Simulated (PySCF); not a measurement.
```csv
atom,x (Å),y (Å),z (Å)
F,1.6642,-0.4381,-1.8708
C,1.1334,0.3919,-0.9738
F,1.8951,1.4756,-0.8300
C,0.3587,-0.1193,0.1373
Cl,1.4788,-0.9263,1.3730
C,-0.6543,0.8430,0.7674
O,-1.7380,0.0628,0.2677
C,-0.8723,-0.9622,-0.2144
H,-0.6510,1.8607,0.3707
H,-0.6332,0.8641,1.8594
H,-1.0157,-1.1690,-1.2773
H,-0.9645,-1.8838,0.3648
```

Geometry: GFN2-xTB.

Computed with PySCF, UKS B3LYP, pcH-1 on C Cl F H O, non-relativistic, mean-field spin-orbit, GIAO.

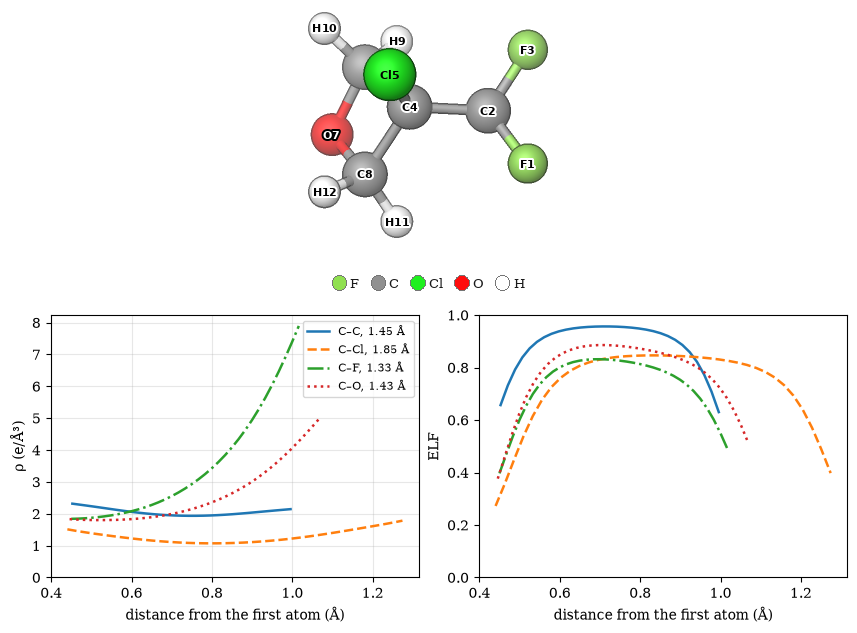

C4H4ClF2O (doublet). Electron density and ELF along straight lines between neighbouring atoms. The curves leave out the atomic cores. The structure is drawn too.

Q: Compare the contacts.

A: C–C (1.45 Å): ρ at the midpoint is about 1.9 e/Å³; the ELF peaks at about 0.95 between the atoms, as expected for localised, covalent bonding.
C–Cl (1.85 Å): the density is about 1.1 e/Å³ at the midpoint; the ELF peaks at about 0.85 between the atoms: a shared electron pair.
C–F (1.33 Å): the density is about 2.4 e/Å³ at the midpoint; the ELF peaks at about 0.85 between the atoms (a shared but strongly polarised pair).
C–O (1.43 Å): the density is about 2 e/Å³ at the midpoint, with its minimum of 1.8 e/Å³ about 0.5 Å from C; the ELF peaks at about 0.90 between the atoms: a polar covalent bond.

Cost: the PySCF run behind this (12 atoms in its input) took 2.3 min (wall time) on one thread of Intel Xeon at 2.5 GHz, with a peak memory of 0.94 GiB. The host was shared with other jobs, which can slow a run.
